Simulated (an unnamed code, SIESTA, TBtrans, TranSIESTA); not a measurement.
# Transport through two Al(111) faces with their outer planes 3.9 Å apart, part 2 of 4

Aim: how much does the transmission of two Al(111) faces with their outer planes 3.9 Å apart hang on the level of theory? The current runs along the third cell vector; the first and last atoms are layers of the leads.

SIESTA 5.4.2, TranSIESTA 5.4.2, TBtrans 5.4.2 and the unnamed code; PBE, numerical atomic orbitals (DZP), PseudoDojo norm-conserving files converted to PSML; other levels are named step by step (the session's first sound run).

So far. Step 2 (One principal layer of the lead): SIESTA lists orbital radii in bohr. The longest on the lead's atoms, 7.97 bohr, is 4.22 Å, so two such orbitals overlap up to 8.43 Å; the nearest atoms of layers two apart are 9.47 Å apart. The projectors of the pseudopotentials let the Hamiltonian reach a little farther than the overlap.

**3. Self-consistent junction, 0 V, case PBE, DZP (continued)**

Level of this step: PBE, numerical atomic orbitals (DZP), PseudoDojo norm-conserving files converted to PSML; open system by non-equilibrium Green functions (TranSIESTA).

The potential energy less E_F, planar mean oscillates, so the rows of the table below give means over windows of 2.36 Å about each position, cut where the curve ends. Its maxima inside the range that stand out by 2 % of the span (Å: eV): 2.4: -0.698, 4.6: -0.722, 7.0: -0.703, 9.3: -0.667, 11.7: -0.648, 14.8: 3.63, 17.9: -0.647, 20.2: -0.665, 22.6: -0.700, 24.9: -0.720, 27.2: -0.697. Its minima: 1.1: -15.0, 3.5: -15.0, 5.8: -15.0, 8.2: -15.0, 10.5: -15.0, 12.8: -14.9, 16.7: -14.9, 19.1: -15.0, 21.3: -15.0, 23.7: -15.0, 26.1: -15.0, 28.4: -15.0.

Electrostatic, planar mean. Potential energy less E_F, planar mean against z; means over each step:

```
z (Å)  potential energy less E_F, planar mean (eV)
 1.18                                        -7.02
 3.54                                        -7.02
 5.90                                        -7.03
 8.26                                        -7.02
10.62                                        -6.98
12.98                                        -6.54
15.34                                       -0.173
17.70                                        -7.08
20.06                                        -7.16
22.42                                        -7.18
24.78                                        -7.18
27.14                                        -7.18
```

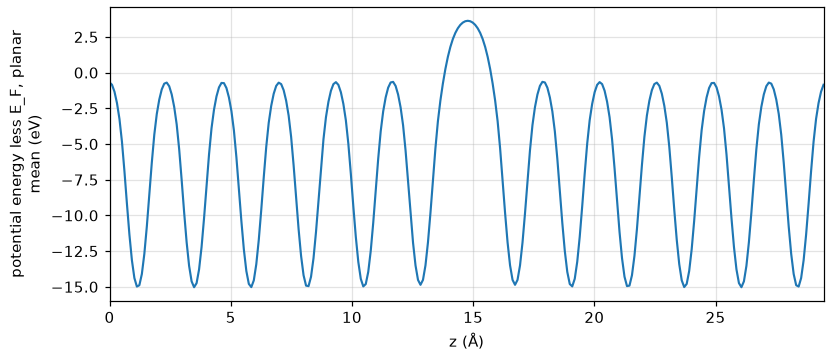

Potential energy less E_F, planar mean, plotted against z.

The open region is not held to a fixed charge; it ends 3.3e-4 electron under neutrality, which is small.

**4. Transmission at zero bias, case PBE, DZP**

This step: PBE, numerical atomic orbitals (DZP), PseudoDojo norm-conserving files converted to PSML; open system by non-equilibrium Green functions (TBtrans 5.4.2).

With the Hamiltonian fixed, the transmission follows on an energy grid along the real axis; no further self-consistency is needed.

The input, TBT.fdf:

```
TS.Voltage 0 eV
%block TBT.k
  18 0 0 0.0
  0 18 0 0.0
  0 0 1 0.0
%endblock TBT.k
%block TBT.Contour.line
  from -1.02 eV to 1.02 eV
  delta 0.04 eV
  method mid-rule
%endblock TBT.Contour.line
TBT.T.Bulk true
TBT.DOS.Gf true
TBT.T.Eig 0
TBT.Elecs.Eta 0.0001 eV
%include DEV.fdf
```

Started as:

```sh
> OMP_NUM_THREADS=1 mpirun -n 4 tbtrans TBT.fdf > dzp.tbt0.out
```

Numbers of over 12 decimals in the logs are rounded to 6 here.

Log:

```text
[set-up: chosen lines alone; mixer, timer, moment and ruler lines and repeats of a warning are left out throughout]
                           *  WELCOME TO TBtrans  *
reinit: Reading from file TBT.fdf
reinit: System Label: DEV
tbt: Number of transport k-points = 164
tbt: Electronic temperature (reference)             =  300.0000 K
tbt: No applied bias
tbt:           >> Electrodes <<
tbt: >> Left
tbt:   Chemical shift                               =    0.000000 eV
tbt:   Electronic temperature                       =  300.000000 K
tbt:   Electrode self-energy imaginary Eta          =  0.1000E-03 eV
tbt: >> Right
tbt:   Chemical shift                               =    0.000000 eV
tbt:   Electronic temperature                       =  300.000000 K
tbt:   Electrode self-energy imaginary Eta          =  0.1000E-03 eV
ts:              >> TBtrans contour <<
 Left principal cell is extending out with 384 elements:
    Atom 3 connects with atom 1
    Orbital 37 connects with orbital 11
    Hamiltonian value: |H(37,6368)|@R=2 =  0.108E-06 eV
    Overlap          :  S(37,6368)|@R=2 =   0.00
 Right principal cell is extending out with 384 elements:
    Atom 1 connects with atom 3
    Orbital 11 connects with orbital 37
    Hamiltonian value: |H(11,9826)|@R=-2 =  0.108E-06 eV
    Overlap          :  S(11,9826)|@R=-2 =   0.00
Region (6): [A]-device
  [ 4 -- 9 ]
  [ 1 -- 3 ]
  [ 4 -- 6 ]
  [ 10 -- 12 ]
  [ 7 -- 9 ]
Region (3): [TRI] device region
tbt: Estimated file size of DEV.TBT.nc: 5.083 MB
[...]
Currents (ensure entire Fermi function window):
Left -> Right, V [V] / I [A]:  0.00000     V /  0.00000     A
Left -> Right, V [V] / P [W]:  0.00000     V /  0.00000     W
```

Numbers from this step:

| Item | Value |
| --- | --- |
| transmission at the Fermi level | 0.3805 |
| open channels of the lead | 1.299 |
| conductance | 0.3810 G₀ |
| conductance per area | 4.18e14 S/m² |

One spin. The transmission by energy, zero at the Fermi level:

```
energy (eV)  transmission
     -1.000         0.327
     -0.880         0.348
     -0.760         0.369
     -0.720         0.387
     -0.640         0.370
     -0.520         0.421
     -0.400         0.356
     -0.280         0.346
     -0.160         0.360
     -0.040         0.380
      0.000         0.380
      0.040         0.383
      0.160         0.398
      0.280         0.420
      0.400         0.437
      0.520         0.458
      0.640         0.468
      0.680         0.478
      0.760         0.472
      0.880         0.487
      1.000         0.506
```

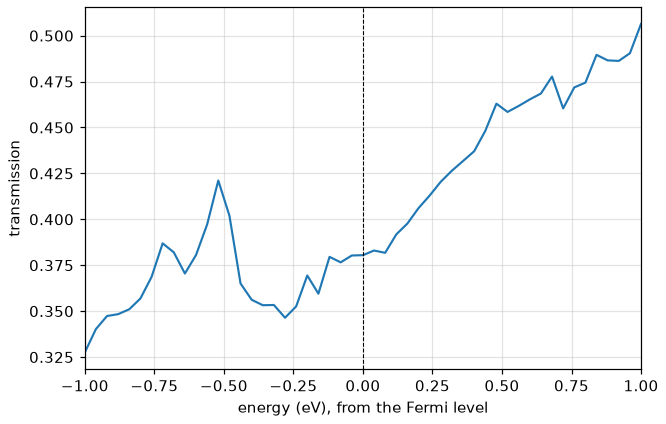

Transmission against energy.

At the mean Fermi level; k in fractions of b1, b2. Transmission by k, the first 40 of 164 rows:

```
      k1         k2    weight        t
 -0.4444   4.82e-17  0.006173  0.06891
 -0.3889   3.70e-17  0.006173   0.2904
 -0.3333   2.58e-17  0.006173   0.5272
 -0.2778   1.46e-17  0.006173   0.4993
 -0.2222   2.41e-17  0.006173   0.5526
 -0.1667   1.29e-17  0.006173   0.6006
 -0.1111   1.21e-17  0.006173   0.6343
-0.05556   6.03e-18  0.006173     0.65
       0          0  0.003086   0.6507
     0.5  -5.34e-17  0.003086   0.2879
 -0.4444    0.05556  0.006173   0.2823
 -0.3889    0.05556  0.006173   0.2024
 -0.3333    0.05556  0.006173    0.314
 -0.2778    0.05556  0.006173   0.5125
 -0.2222    0.05556  0.006173    0.519
 -0.1667    0.05556  0.006173   0.5721
 -0.1111    0.05556  0.006173    0.614
-0.05556    0.05556  0.006173   0.6404
       0    0.05556  0.006173     0.65
 0.05556    0.05556  0.006173     0.65
  0.1111    0.05556  0.006173   0.6404
  0.1667    0.05556  0.006173    0.614
  0.2222    0.05556  0.006173   0.5721
  0.2778    0.05556  0.006173    0.519
  0.3333    0.05556  0.006173   0.5125
  0.3889    0.05556  0.006173    0.314
  0.4444    0.05556  0.006173   0.2024
     0.5    0.05556  0.006173   0.2823
 -0.4444     0.1111  0.006173   0.2691
 -0.3889     0.1111  0.006173   0.0749
 -0.3333     0.1111  0.006173   0.2597
 -0.2778     0.1111  0.006173   0.5876
 -0.2222     0.1111  0.006173   0.4744
 -0.1667     0.1111  0.006173   0.5291
 -0.1111     0.1111  0.006173    0.578
-0.05556     0.1111  0.006173    0.614
       0     0.1111  0.006173   0.6343
 0.05556     0.1111  0.006173   0.6404
  0.1111     0.1111  0.006173   0.6343
  0.1667     0.1111  0.006173    0.614
```

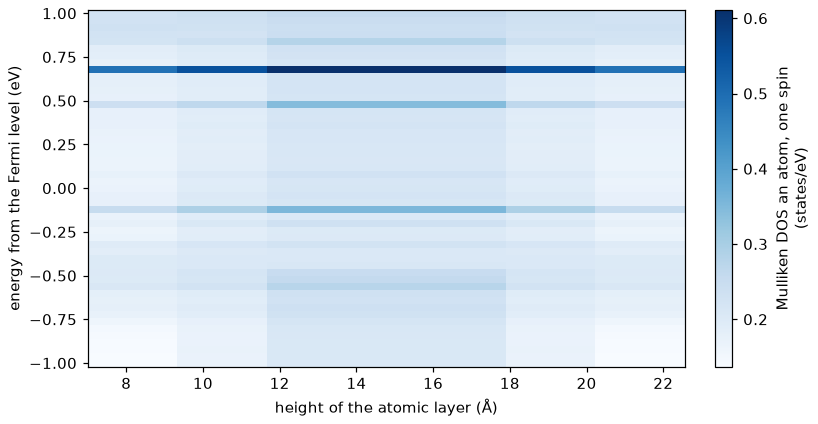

Mulliken DOS an atom, one spin over height of the atomic layer and energy from the Fermi level.

One spin. Table of open channels of the lead by energy, zero at the Fermi level:

```
energy (eV)  open channels of the lead
     -1.000                       1.24
     -0.920                       1.21
     -0.800                       1.24
     -0.720                       1.28
     -0.600                       1.24
     -0.520                       1.24
     -0.400                       1.28
     -0.320                       1.28
     -0.200                       1.26
     -0.120                       1.37
      0.000                       1.30
      0.120                       1.37
      0.200                       1.43
      0.320                       1.43
      0.400                       1.45
      0.480                       1.45
      0.600                       1.48
      0.720                       1.45
      0.800                       1.48
      0.880                       1.60
      1.000                       1.54
```

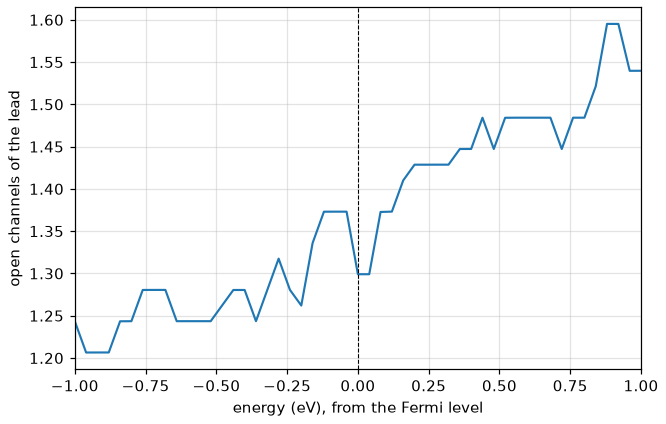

Open channels of the lead, plotted against energy.

One spin; device region. The density of states, device by energy, zero at the Fermi level; read off at these points:

```
energy (eV)  density of states, device (states/eV)
     -1.000                                   1.03
     -0.840                                   1.05
     -0.680                                   1.22
     -0.560                                   1.43
     -0.520                                   1.35
     -0.400                                   1.23
     -0.240                                   1.11
     -0.120                                   1.80
     -0.080                                   1.19
      0.000                                   1.16
      0.080                                   1.21
      0.240                                   1.14
      0.400                                   1.17
      0.480                                   1.70
      0.520                                   1.18
      0.680                                   3.44
      0.840                                   1.48
      1.000                                   1.45
```

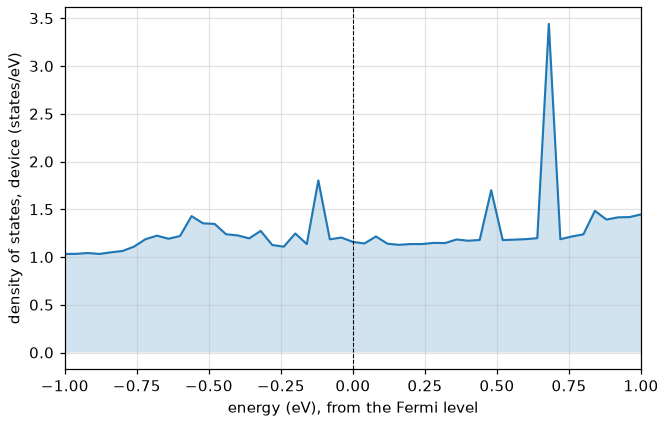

Density of states, device, plotted against energy.

The conductance is 0.381 G0. By hand: With G0 = 2e²/h = 77.48 µS, G = 0.381 × 77.48 µS = 29.5 µS, a resistance of 33.9 kΩ a cell. Per area that is a resistance of 0.00239 Ω µm², or 1.71 fΩ m² once the contact resistance of the lead's 1.330 channels (thermal mean) is taken off.

**5. The same cell by plane waves**

This step: PBE, plane waves with PAW; transmission by layers (unnamed code).

Plane waves have no basis tied to the atoms, so this run checks the orbital bases from outside. It uses PAW potentials and a periodic cell whose end atoms stand for the leads. Level: PBE, plane waves with PAW; transmission by layers.

The input, input.yaml:

```yaml
crystal:
  lattice:
    - [2.856711396, 0.0, 0.0]
    - [1.428355698, 2.4739846402, 0.0]
    - [0.0, 0.0, 29.5574459628]
  atoms:
    - { symbol: Al, position: [0.0, 0.0, 0.0394569796] }
    - { symbol: Al, position: [0.333333333, 0.333333333, 0.1183709389] }
    - { symbol: Al, position: [0.666666667, 0.666666667, 0.1972848982] }
    - { symbol: Al, position: [0.0, 0.0, 0.2761988575] }
    - { symbol: Al, position: [0.333333333, 0.333333333, 0.3551128168] }
    - { symbol: Al, position: [0.666666667, 0.666666667, 0.4340267761] }
    - { symbol: Al, position: [0.0, 0.0, 0.5659732239] }
    - { symbol: Al, position: [0.333333333, 0.333333333, 0.6448871832] }
    - { symbol: Al, position: [0.666666667, 0.666666667, 0.7238011425] }
    - { symbol: Al, position: [0.0, 0.0, 0.8027151018] }
    - { symbol: Al, position: [0.333333333, 0.333333333, 0.8816290611] }
    - { symbol: Al, position: [0.666666667, 0.666666667, 0.9605430204] }
kpoints:
  mp_grid: { grid: [10, 10, 1] }
hamiltonian:
  xc: pbe
scf:
  occupations: { method: fermi_dirac, width: 0.05 }
output:
  transmission: { leads: [[0, 3]], e_range: [-1.0, 1.0], de: 0.04, kmesh: [18, 18] }
  write_potential: true
  write_density: true
  volumetric_format: npy
```

Started as:

```sh
> dft run input.yaml --threads 4 --pin off --max-ram 7168MiB --backend cpu --events-out ev --progress --plain --runs-dir out
```

Log:

```text
Engine: dft, aarch64-unknown-linux-gnu
Pseudopotentials: kind: paw
Pseudopotential: Al, paw, valence charge 3, recommended cutoff 420 eV (normal), Al.paw
Functional definition: PBE
  parameter kappa = 0.804
  parameter beta = 0.066725
  exchange = pbe_x(kappa = kappa, mu = beta*pi^2/3)
  correlation = pbe_c(beta = beta)
Crystal: 12 atoms, lattice volume = 208.896 Å³
Basis set: ecut = 420 eV, 4083 PW (Γ)
Bands: 30, of which v1, the nominal top of the filled ones, is band 18 counted from 1 (17 counted from 0)
Symmetry: 12 space group operations
Space group: P-3m1 (ITA 164), of the structure as read, at distance tolerance 5.9e-5 Å
k-points: 14 of 100
Non-local potential: Al, projectors of the file, l = 0: 2, l = 1: 2, l = 2: 1
PAW form: soft (Blöchl's): semilocal exchange-correlation on the pseudo side does not see the compensation charge
PAW one-centre angular grid: Al, 110 points (default); XC on 64 Gauss nodes
Initial density: superposition of atomic densities (neutral atoms: chi_scale 0, normalization atom), corrected by the library's trained network
Initial wavefunctions: pseudopotential atomic-orbital guess
Functional: x = pbe(κ = 0.804, μ = 0.219515), c = pbe(β = 0.066725)
SCF iter   1: F=—  HF=-6449.418061 eV  |F-HF|=—  |Δ(HF+E_count)|=         —  Δρ=1.53e-3  dr2=2.27e-1  ethr=1.77e-3  ⟨swp⟩=7.4  Hψ=2260  notcnv=0  defer=11
preconditioner: auto → Kerker (q_TF=auto, 2.035 Å⁻¹)  [metal: Δε(μ)=0.020 eV  Ē_g=7.200 eV  σ=0.050 eV  W_gap=0.10  n_scr=18 (ndim 8)  ℏωp=15.4 eV  f_vac=0.000  D(μ)=7.30/eV (n_scr^D=22)]
SCF iter   2: F=—  HF=-6449.414673 eV  |F-HF|=—  |Δ(HF+E_count)|=   3.39e-3  Δρ=8.75e-4  dr2=6.51e-2  ethr=6.30e-4  ⟨swp⟩=1.1  Hψ=536  notcnv=0  defer=16
SCF iter   3: F=—  HF=-6449.412791 eV  |F-HF|=—  |Δ(HF+E_count)|=   1.88e-3  Δρ=1.52e-4  dr2=2.71e-4  ethr=1.81e-4  ⟨swp⟩=1.0  Hψ=367  notcnv=0  defer=22
SCF iter   4: F=—  HF=-6449.412777 eV  |F-HF|=—  |Δ(HF+E_count)|=   1.46e-5  Δρ=5.33e-5  dr2=4.91e-5  ethr=7.53e-7  ⟨swp⟩=2.1  Hψ=518  notcnv=0  defer=22
SCF iter   5: F=—  HF=-6449.412766 eV  |F-HF|=—  |Δ(HF+E_count)|=   1.04e-5  Δρ=1.68e-5  dr2=3.96e-6  ethr=1.36e-7  ⟨swp⟩=1.2  Hψ=406  notcnv=0  defer=22
SCF iter   6: F=—  HF=-6449.412767 eV  |F-HF|=—  |Δ(HF+E_count)|=   2.86e-7  Δρ=4.83e-6  dr2=1.57e-7  ethr=1.10e-8  ⟨swp⟩=2.3  Hψ=493  notcnv=0  defer=22
SCF iter   7: F=-6449.412767 eV  HF=-6449.412767 eV  |F-HF|=7.20e-9  |Δ(HF+E_count)|=   2.24e-8  Δρ=8.57e-7  dr2=1.05e-8  ethr=2.78e-10  ⟨swp⟩=9.9  Hψ=1655  notcnv=0
SCF 1 converged in 7 iterations: F = -6449.412767 eV  dr2 = 1.05e-8
  greatest PAW one-centre occupation: 0.462 electrons in one spin orbital (limit 2), on the Al atom at site 6 (counted from 0), in its partial waves of l = 0
transmission: 144 of 1369 steps passed
transmission: 276 of 1369 steps passed
[...]
transmission: 1369 of 1369 steps passed
SCF converged after 7 iterations
Free energy (F): -6449.412767 eV
Harris-Foulkes:  -6449.412767 eV  (|F-HF|=7.20e-9)
Internal energy: -6449.356905 eV  (E = F + TS)
E sigma→0 (E₀):  -6449.384836 eV
Entropy (-TS):   -0.055861 eV (-4.655 meV/atom)
Fermi energy:    7.440483 eV
--- Per-component energies (eV) ---
  E_band       = 107.827247
  E_kinetic    = 269.679787
  E_local      = -117.731290  (includes V_loc(G=0)·N_el)
  E_nonlocal   = 124.035708
  E_hartree    = 110.230170
  E_xc         = -474.810397
  E_vxc        = -344.845990  (∫ρ·V_xc dr)
  E_paw        = -5607.848731  (= ΣΔE_a)
  E_vpaw       = -43.769461  (= ΣTr[D̂ρ^β])
  E_aug_tail   = -0.000027  (compensation charges beyond the density's cutoff)
  E_ewald      = -752.912125
  E_smearing   = -0.055861  (= −TS)
  E_closure    = 0.000000  (closes the sum)
  Σ components = -6449.412767   (vs F -6449.412767, Δ=0.00e0)
--- Band table (eV; the first three rows and the last of 14) ---
  k-point 0: bands = [... 14 lower, 5.1954, 7.0333, 7.5370, 9.7501, 10.1169, 12.7014, 12.9413, 15.8274, ... 8 higher]
  k-point 1: bands = [... 14 lower, 5.4215, 7.2512, 7.7552, 9.9525, 10.3184, 12.8540, 13.0962, 14.8298, ... 8 higher]
  k-point 2: bands = [... 14 lower, 6.0896, 7.8796, 8.3775, 10.2946, 10.7801, 11.2733, 11.3651, 11.5930, ... 8 higher]
  k-point 13: bands = [... 14 lower, 5.4606, 5.5651, 5.6729, 5.8387, 5.8519, 6.0751, 6.2948, 6.6490, ... 8 higher]
--- Transmission ---
  basis      : 61 plane waves across, 37 finite elements along
  points     : 37, standing for a mesh of 18 x 18
  energies   : 51 from -1.000000 to 1.000000 eV about the Fermi level, 0.040000 eV apart; the leads are filled to 0.000000 eV, and channels, transmission and decay are at 0.000000 eV
  crystal 0  : Al3, at the sites [0, 3], period 6.9975 Å, over 27.99 Å; its Hamiltonian steps by up to 639.1 meV: too much for a lead, lay more layers or, if its atoms are ordered, name the step of that order
    offset         : up to 0.0000 Å between an atom of the period and one for which it stands
    channels       : 1.299383e0 a spin
    conductance    : none, the energies end too early or step too widely for 300 K: set another output.transmission.e_range or a lower de, or, where they end at an eighth of basis.ecutwfc, a higher one
    slowest decay  : 0.0864 /Å at (-0.3333, 0.3333)
  junction   : crystal 0 to crystal 0, 0.70 to 23.26 Å
    transmission   : 3.828136e-1 a spin
    conductance    : none, the energies end too early or step too widely for 300 K: set another output.transmission.e_range or a lower de, or, where they end at an eighth of basis.ecutwfc, a higher one
```

The job ended after 24 s (4 threads; peak memory 0.49 GiB; 93 s of CPU time).

The column dr2 measures how far the density is from self-consistency, as an energy; F and HF (Harris–Foulkes) agree once it is small.

Numbers from this step:

| Item | Value |
| --- | --- |
| free energy | -6449.4128 eV |
| transmission at the Fermi level | 0.3828 |

One spin. The transmission by energy, zero at the Fermi level:

```
energy (eV)  transmission
     -1.000         0.336
     -0.800         0.362
     -0.720         0.392
     -0.600         0.394
     -0.520         0.431
     -0.400         0.359
     -0.200         0.368
      0.000         0.383
      0.200         0.412
      0.400         0.448
      0.600         0.472
      0.640         0.479
      0.800         0.482
      1.000         0.521
```

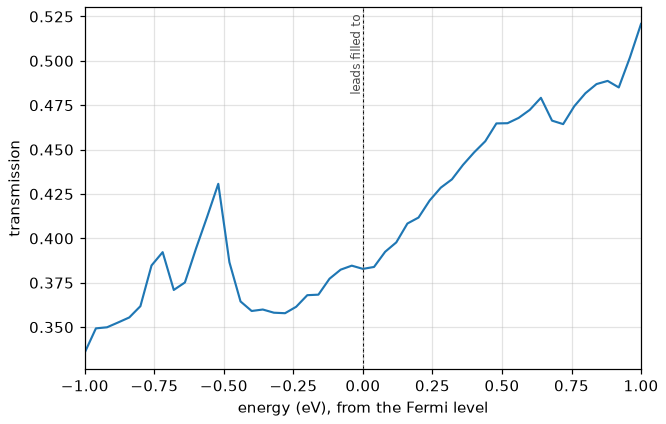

Transmission, plotted against energy.

One spin. Open channels of the lead against energy, zero at the Fermi level:

```
energy (eV)  open channels of the lead
     -1.000                       1.24
     -0.920                       1.21
     -0.800                       1.28
     -0.720                       1.28
     -0.600                       1.24
     -0.520                       1.26
     -0.400                       1.28
     -0.320                       1.35
     -0.200                       1.30
     -0.120                       1.37
      0.000                       1.30
      0.120                       1.43
      0.200                       1.43
      0.320                       1.45
      0.400                       1.48
      0.480                       1.48
      0.600                       1.48
      0.720                       1.45
      0.800                       1.52
      0.880                       1.56
      1.000                       1.54
```

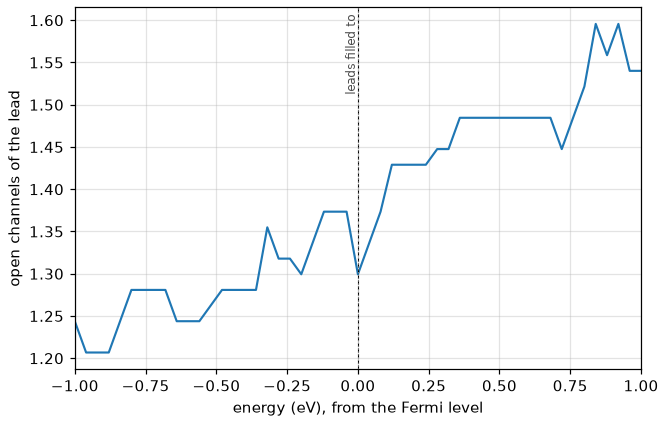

Open channels of the lead against energy.

The transmission at the Fermi level is 0.383.

At the Fermi level the transmission is 0.383.

[end of part 2 of 4]

[Logs are printed without paths, hosts, clocks, repeated set-up lines and the standing remarks that a program may print on its own settings, such as how far it seeks lower states.]

[Hosts, paths, dates, database ids (printed as entryN), source tags and the programs' standing remarks are cut or masked in the printed files.]

[The hand estimate by Mott's formula is printed only where it lies within 25 % of the full integral.]
